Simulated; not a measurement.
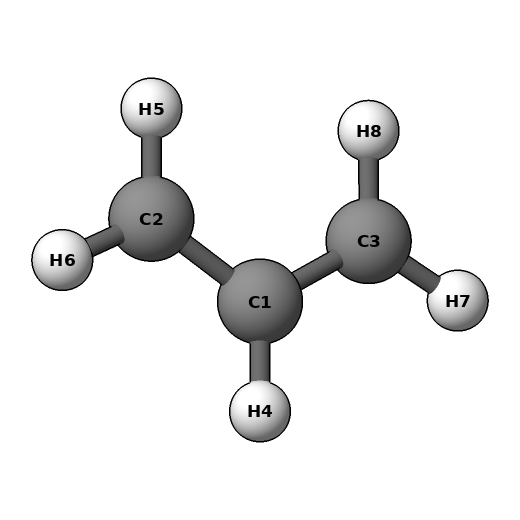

The questions are on Mulliken charges. Charge +1, singlet. The geometry was computed by an optimisation with PBE0-D4/def2-TZVP. No frequency run is at hand to confirm it as a minimum. Properties computed with RKS PBE0-D4/def2-TZVP.

> Which atom carries the highest charge (most positive or least negative)?

H6, H7 (0.23 e).

> And the lowest?

C1 (−0.08 e).

Give the Mulliken charges atom by atom.

```json
{"atom": "C1", "value (e)": "−0.08"}
{"atom": "C2", "value (e)": "−0.03"}
{"atom": "C3", "value (e)": "−0.03"}
{"atom": "H4", "value (e)": "0.22"}
{"atom": "H5", "value (e)": "0.22"}
{"atom": "H6", "value (e)": "0.23"}
{"atom": "H7", "value (e)": "0.23"}
{"atom": "H8", "value (e)": "0.22"}
```

Mulliken values depend strongly on the basis set and can even reverse the polarity of a bond.

The PBE0-D4/def2-TZVP run behind this (8 atoms in its input) took 25 s on 2 threads of AMD EPYC. The command was `dft run in.yaml --threads 2 --pin off --events-out ev --progress --plain --max-ram 4352MiB`. The host was shared with other jobs. The program was a development build.
